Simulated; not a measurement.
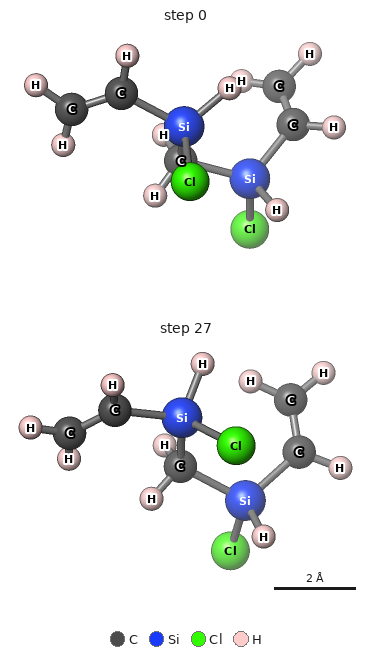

The structure of C5H10Cl2Si2 (coarse preliminary run) before (top) and after (bottom) a relaxation, at one scale.

Style: ball-and-stick. Shown from a free direction.

The start comes from a force field.

Level of theory: RKS PBE-D4/def2-SVP. Settings: force threshold 0.03 eV/Å; at most 200 steps.

> Describe what moved and what it gained.

Over 26 accepted moves (27 points after the start) the energy falls by 16.4 kcal/mol. Largest force component: 3.4 eV/Å at the start, 0.02 eV/Å at the end. The line search rejected the trial step at point 7 of the run, counted from 0. The largest move after the best rigid fit is that of a Cl atom, 1.71 Å. Largest moves by element: Cl 1.71 Å, H 1.42 Å, Si 0.60 Å, C 0.59 Å. Among the contacts that change: C–H 1.041 → 1.104 Å, C–Si 1.812 → 1.873 Å, C–Si 1.827 → 1.886 Å, Cl–Si 2.057 → 2.102 Å. Among the angles between lasting bonds that change: Si–C–Si 105.0° → 116.9°, C–Si–Cl 101.7° → 107.9°, Si–C–H 112.0° → 106.2°. Among other motions, groups turn about C–Si by about 45°, C–Si by about 40°, C–Si by about 30°. The run took about 40 s of wall time on a shared GPU.

Hardware: one NVIDIA H100 GPU, with 4 threads (processor not recorded). The GPU was shared, and the program was a development build.
